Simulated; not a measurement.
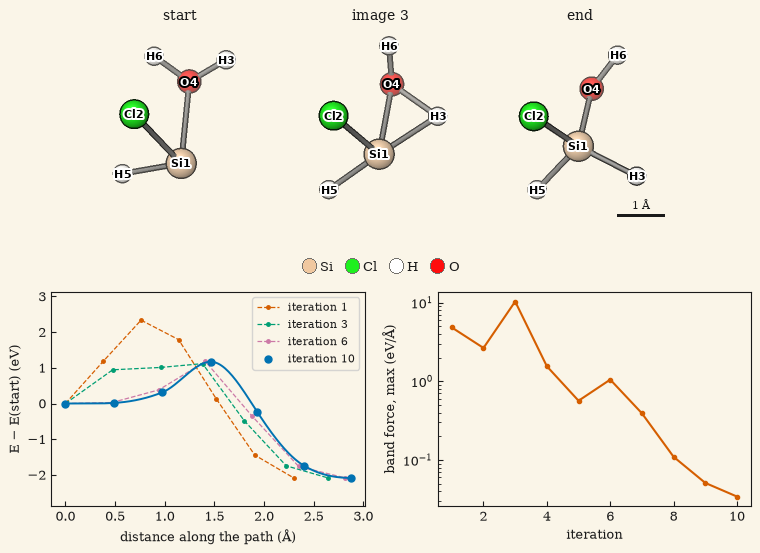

NEB run on SiH₃OCl. Images are numbered from 0 (start) to 6 (end). The plot follows the band through its iterations. Style: ball-and-stick. Shown from a free direction.

Level of theory: RKS PBE0-D4/def2-SVP. Set-up: 5 movable images; climbing image.

> Judge this run.

The run is converged, with reservations. The band converged in 10 iterations. The largest component of the band force went from 4.8 to 0.034 eV/Å. The climbing image converged on the top of the path. Its curvatures weren't checked. The largest force component is 0.20 eV/Å at the start and 0.49 eV/Å at the end; unless such forces sit on atoms held in place, that end is no minimum, and the barrier measured from it can be far off. The first iteration put the highest image at 2.34 eV. Forward barrier 1.17 eV, backward barrier 3.26 eV, with image 3 at the top; the reaction energy is −2.09 eV.

Cost: 54 s on 2 threads of Arm Neoverse V2 (shared host).
